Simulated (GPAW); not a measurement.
# Mo chain with one Si atom in line: one junction, four ways to compute it

The conductance of a Mo chain with one Si atom in line at zero bias, for electrons of each energy, on one geometry (GPAW), by PBE and DZP basis; PBE and SZP basis; PBE and SZ basis; revPBE and DZP basis. SZ, SZP and DZP are atomic-orbital bases of growing size. The atoms stand where they were built, without relaxation. Both spins are treated alike.

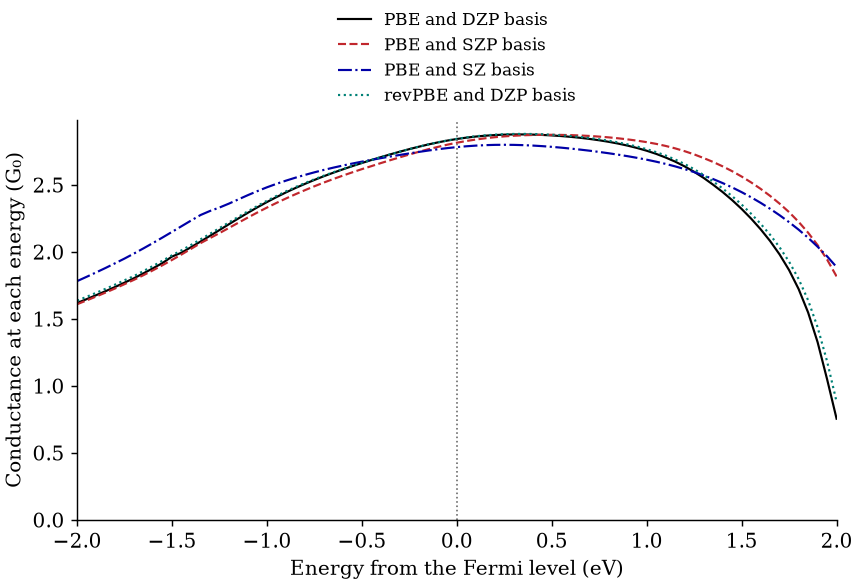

| run | conductance at the Fermi level (G₀ = 2e²/h) |
| --- | --- |
| PBE and DZP basis | 2.84 |
| PBE and SZP basis | 2.82 |
| PBE and SZ basis | 2.78 |
| revPBE and DZP basis | 2.84 |

At the Fermi level the conductances lie within 3 % of each other. The largest difference from the first one anywhere in the window is 1.1 G₀.

Wall times in the study that this comes from, which may hold more runs than are used here (GPAW, transmission, SiMo14, 15 atoms, k-mesh 1×1×3, transverse mesh 1×1), all on 1 thread of Arm Neoverse V2, shared host:

| level | basis | wall time |
| --- | --- | --- |
| PBE, LCAO | dzp | 3 min |
| PBE, LCAO | szp(dzp) | 2 min |
| PBE, LCAO | sz(dzp) | 85 s |
| revPBE, LCAO | dzp | 3.4 min |
